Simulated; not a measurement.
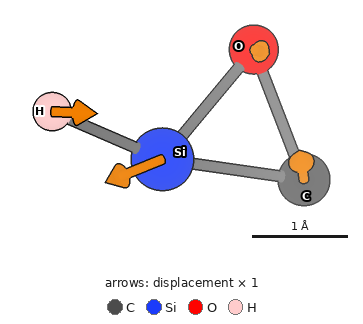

A relaxation of CHOSi (multiplicity 2). The starting structure is drawn; orange arrows show the displacements, at their true length. The two geometries are superimposed by the best rigid fit.

Style: ball-and-stick. Shown at a tilt.

These are results of an electronic-structure code, UKS PBE0-D4/def2-TZVP, not measurements. Settings: force threshold 0.005 eV/Å; at most 200 steps.

> Describe the change and its energy.

The largest move after the best rigid fit is that of the Si atom, 0.80 Å. Largest moves by element: Si 0.80 Å, C 0.58 Å, H 0.53 Å, O 0.30 Å. Among the contacts that change: O–Si 1.668 → 2.273 Å, C–Si 1.763 → 2.086 Å, C–O 1.481 → 1.173 Å, H–Si 1.437 → 1.523 Å. Bonds break, among them: O–Si (1.67 → 2.27 Å). Bond angles that change, for instance: C–Si–H 166.5° → 87.3°, Si–C–O 61.2° → 83.4°. The energy falls by 46.4 kcal/mol in 15 accepted moves (16 points after the start). Largest force component: 1.2 eV/Å at the start, 0.0028 eV/Å at the end. The line search rejected the trial step at point 8 of the run. The run took 41 s on 2 threads of Arm Neoverse V2, on a shared host.
